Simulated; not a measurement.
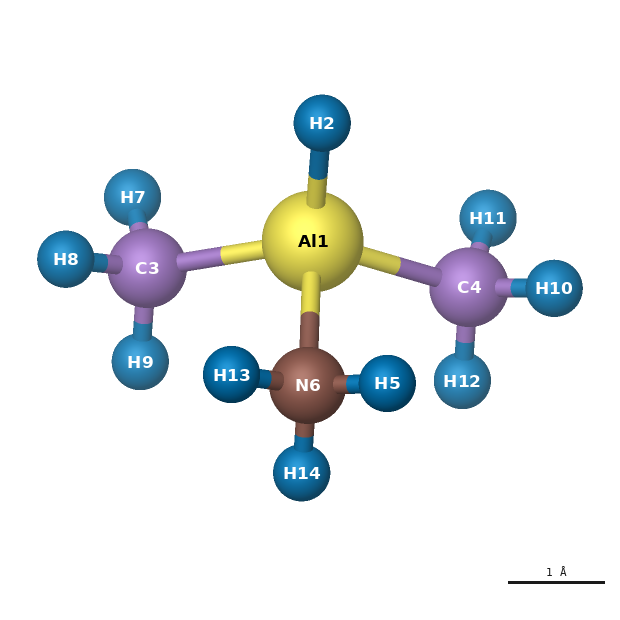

Atoms carry their numbers in the input. The geometry was computed by an optimisation with PBE0-D4/def2-TZVP.

Give the bond lengths.

| bond | length (Å) |
| --- | --- |
| Al1–H2 | 1.612 |
| Al1–C3 | 1.977 |
| Al1–C4 | 1.977 |
| Al1–N6 | 2.072 |
| C3–H7 | 1.096 |
| C3–H8 | 1.096 |
| C3–H9 | 1.096 |
| C4–H10 | 1.096 |
| C4–H11 | 1.096 |
| C4–H12 | 1.096 |
| H5–N6 | 1.015 |
| N6–H13 | 1.015 |
| N6–H14 | 1.015 |

Time and hardware: a run of the PBE0-D4/def2-TZVP calculation behind this (14 atoms in its input) took 88 s of wall time on 4 threads of Arm Neoverse V1. The host was shared, and the program was a development build.
